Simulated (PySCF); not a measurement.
C₇H₅NSi

The calculation's input:

```
{"job": {"kind": "nmr", "xc": "PBE0", "basis": "pcSseg-1"}, "charge": 0, "multiplicity": 1}
C      3.082169    -0.837554     1.535178
C      2.227283    -0.188657     0.991842
Si     0.932235     0.805460     0.149787
C     -0.863223     0.325402     0.701768
C     -1.855831     1.316343     0.764756
N     -2.646377     2.150534     0.782376
C     -0.422371    -0.138726    -0.700651
C     -1.227832    -0.247813    -1.952252
C     -0.800831    -1.371812    -1.450060
H      3.825275    -1.408863     2.013282
H      1.255763     2.182856    -0.163426
H     -0.988073    -0.450011     1.451708
H     -1.778800     0.294162    -2.680293
H     -0.740065    -2.431793    -1.466181
```

Command:

```sh
OMP_NUM_THREADS=1 python probes_run.py task.json out
```

Geometry: GFN2-xTB.

The calculation used PBE0/pcSseg-1, SCF density, gas phase, non-relativistic (PySCF).

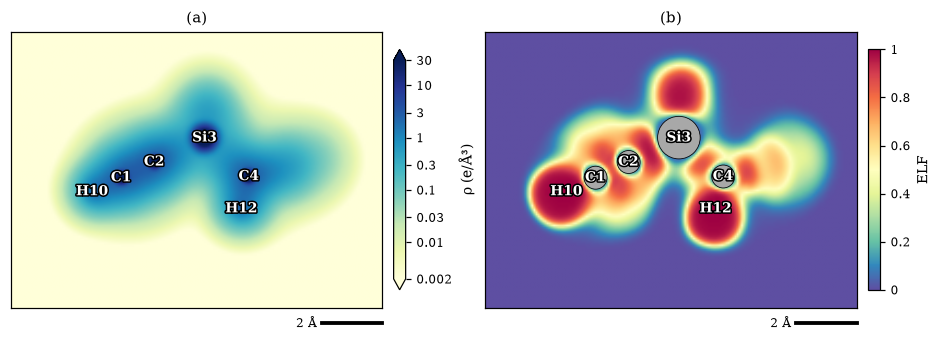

Figure 1. (a) total electron density; (b) electron localisation function on the plane of atoms Si3, C4 and H12. Grey discs cover the atomic cores in the ELF map.

**Read the bonding off the picture.**

- The section cuts through C, Si and H sites.
- C–C (1.20 Å): the density is about 2.8 e/Å³ at the midpoint; the ELF peaks at about 0.85 between the atoms; a short, multiple covalent bond.
- C–Si (1.84 Å): the density is about 0.94 e/Å³ at the midpoint; the ELF peaks at about 0.95 between the atoms (a shared electron pair).
- C–H (1.05 Å): ρ is about 2.1 e/Å³ halfway; the ELF climbs to about 1 towards the hydrogen, as it does in any bond to H: a covalent bond by its length.
- C–Si (1.94 Å): ρ at the midpoint is about 0.77 e/Å³; the ELF peaks at about 0.85 between the atoms (a shared electron pair).

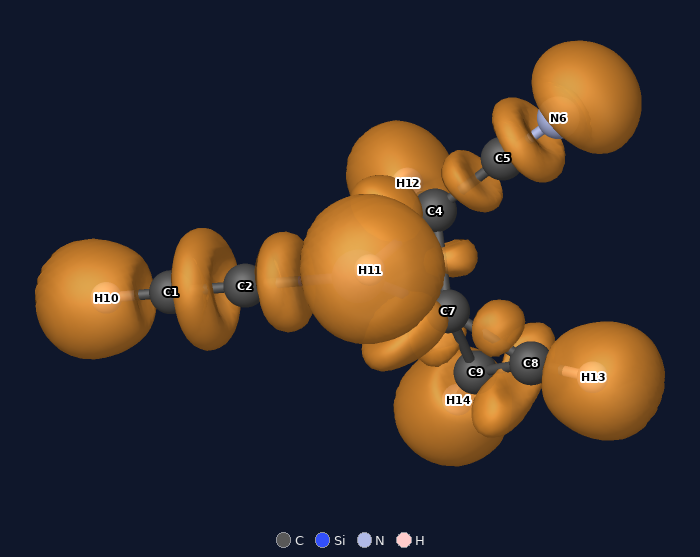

Figure 2. Isosurface of the ELF at 0.8 (orange), seen at a tilt. Only the valence region is drawn (cores and ρ < 0.01 e/Å³ removed).

**Identify the bonds, lone pairs and shells in this picture.**

The ELF exceeds this value in six regions between bonded C–C atoms (shared pairs), one region between bonded C–N atoms (shared pairs), two regions between bonded C–Si atoms (shared pairs), five regions around hydrogen nuclei, one region on Si in which the atom's valence shell and bonds are merged and one lobe on N, pointing away from the bonds (lone pairs). Along the contacts the grid gives the following. C–N (1.15 Å): the ELF peaks at about 0.85 between the atoms: a multiple bond.

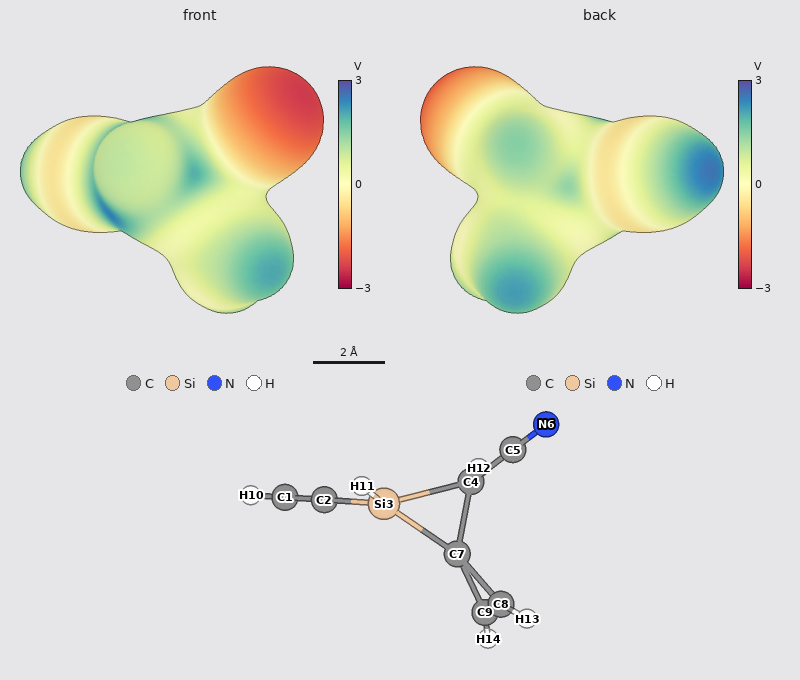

Figure 3. The electrostatic potential painted on the density surface at 0.004 e/bohr³, seen from the front and from behind; red is negative and blue positive. The bare structure is drawn below in the same view.

**Describe the electrostatic potential map.**

The most negative region (about −2.4 V, or −55 kcal/mol for a unit charge) lies over N6, the most positive (about +2.5 V, or +58 kcal/mol for a unit charge) over H10. N6 is a likely acceptor of a hydrogen bond.

Timing: the PBE0/pcSseg-1 NMR shielding run behind this (14 atoms in its input) needed 41 s of wall time on one thread of Arm Neoverse V1, with a peak memory of 0.88 GiB. The host was shared with other jobs.
